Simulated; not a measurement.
## Electronic structure of C$_{2}$HFGa (SMILES F/[C]=[CH]\[Ga]) (doublet) in real space

```json
{"atom": "C", "x (Å)": "-0.7183", "y (Å)": "-0.4054", "z (Å)": "-0.3950"}
{"atom": "C", "x (Å)": "0.3185", "y (Å)": "-1.1433", "z (Å)": "-0.7711"}
{"atom": "F", "x (Å)": "-1.9203", "y (Å)": "-0.3935", "z (Å)": "-0.9660"}
{"atom": "Ga", "x (Å)": "-0.0345", "y (Å)": "-2.3438", "z (Å)": "-2.3751"}
{"atom": "H", "x (Å)": "1.2579", "y (Å)": "-1.0581", "z (Å)": "-0.2121"}
```

Geometry: r2SCAN-D4/def2-SVP.

The calculation used isolated molecule in a Gaussian basis; Kohn-Sham density functional theory, functional PBE0.

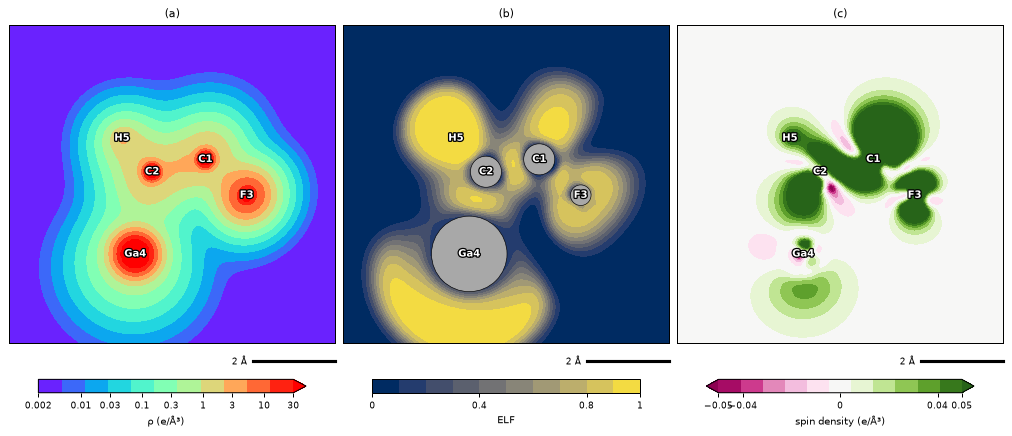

Figure 1. (a) electron density; (b) ELF; (c) spin density (α minus β) on the molecular plane. Grey discs cover the atomic cores in the ELF map.

**What do the fields say about this system?**

- The plane passes through C, F, Ga and H nuclei.
- C–C (1.33 Å): ρ at the midpoint is about 2.3 e/Å³; the ELF peaks at about 0.90 between the atoms (a short, multiple covalent bond).
- C–F (1.33 Å): the density is about 2.4 e/Å³ at the midpoint; the ELF peaks at about 0.85 between the atoms (a polar covalent bond).
- C–Ga (2.03 Å): ρ at the midpoint is about 0.66 e/Å³; the ELF peaks at about 0.90 in the valence shell of C, 0.7 Å from its nucleus, and is about 0.50 at the midpoint.
- C–H (1.10 Å): ρ is about 1.9 e/Å³ halfway; the ELF climbs to about 1 towards the hydrogen, as it does in any bond to H; an ordinary covalent bond to hydrogen.
- The ELF also peaks beside F3 and C1, away from the bonds: non-bonding electrons, paired or unpaired.
- The unpaired spin (1 electron) lies mostly on C1 (about 0.7), Ga4 (about 0.1), F3 (about 0.1) and C2 (about 0.1), in electrons by Hirshfeld's partition.

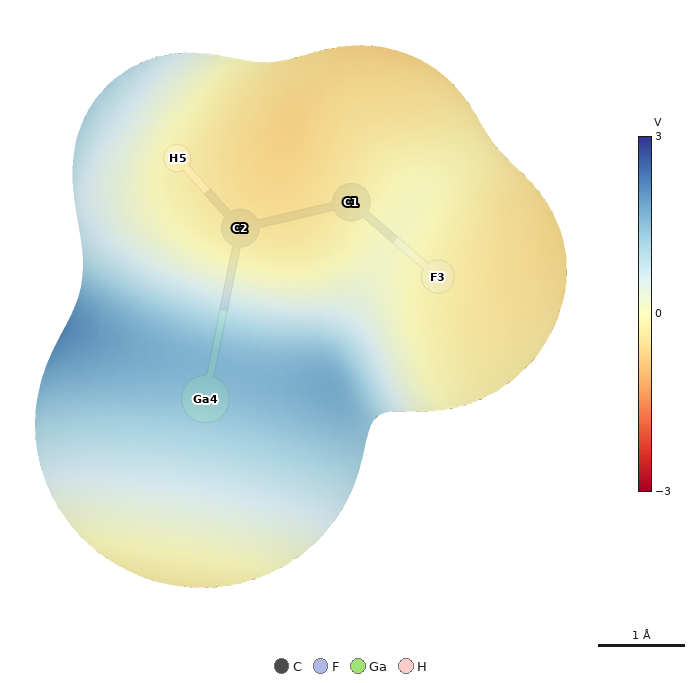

Figure 2. The electrostatic potential painted on the density surface at 0.002 e/bohr³, seen across its widest extent; the colour scale runs from red (negative) to blue (positive).

**Describe the electrostatic potential map.**

The most negative region (about −0.7 V) lies over C1 and C2, the most positive (about +2.1 V) over Ga4.

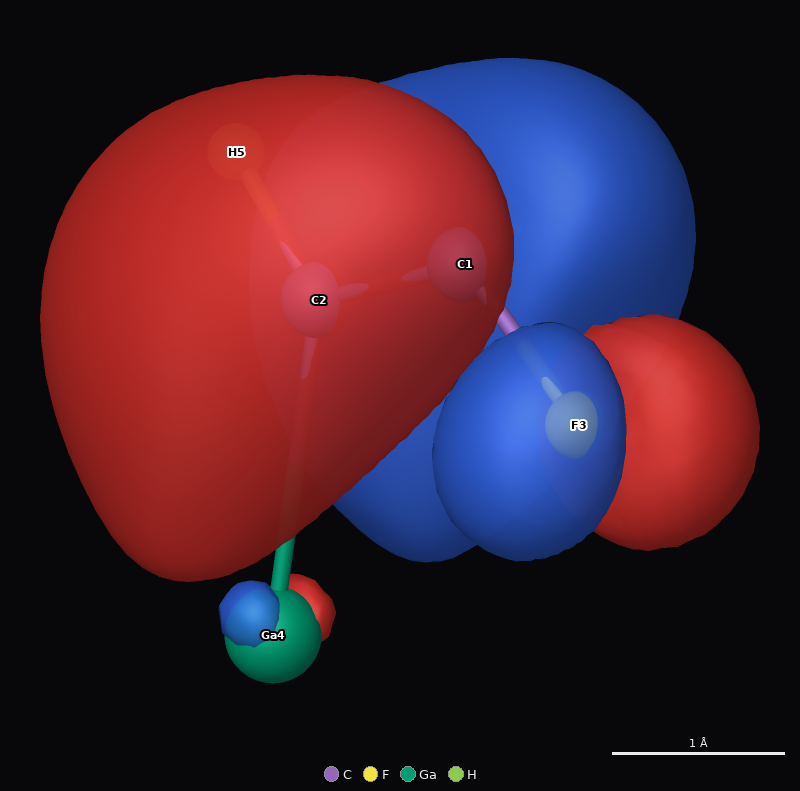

Figure 3. The HOMO−1 (α) at ±0.08 Å⁻³ᐟ² (red and blue are the two phases), seen at an oblique angle.

**What is the character of this orbital?**

By Hirshfeld shares it lies mainly on C2 (about 45 %), C1 (about 35 %), F3 (about 10 %) and Ga4 (about 5 %); it changes sign across the molecular plane (π type); π-bonding across C1–C2; π-antibonding (a node) across C1–F3. Its energy is −7.78 eV.

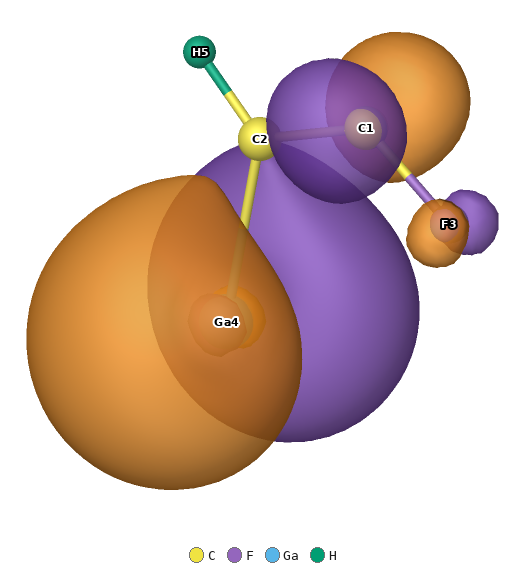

Figure 4. The LUMO (α) at ±0.1 Å⁻³ᐟ² (orange and purple are the two phases), seen at a tilt.

**Where does this orbital lie, and at what energy?**

It lies mainly on Ga4 (about 80 %), C1 (about 15 %) and C2 (about 5 %); it changes sign across the molecular plane (π type); π-antibonding (a node) across C1–C2. Its energy is −1.89 eV.

Run time: the run behind this (5 atoms in its input) needed 12 s of wall time on one thread of Arm Neoverse V2. The command was `dft run input.yaml --threads 1 --pin off --max-ram 2610MiB --events-out events.jsonl --progress --plain --runs-dir runs`. The host was shared with other jobs. The program was a development build.
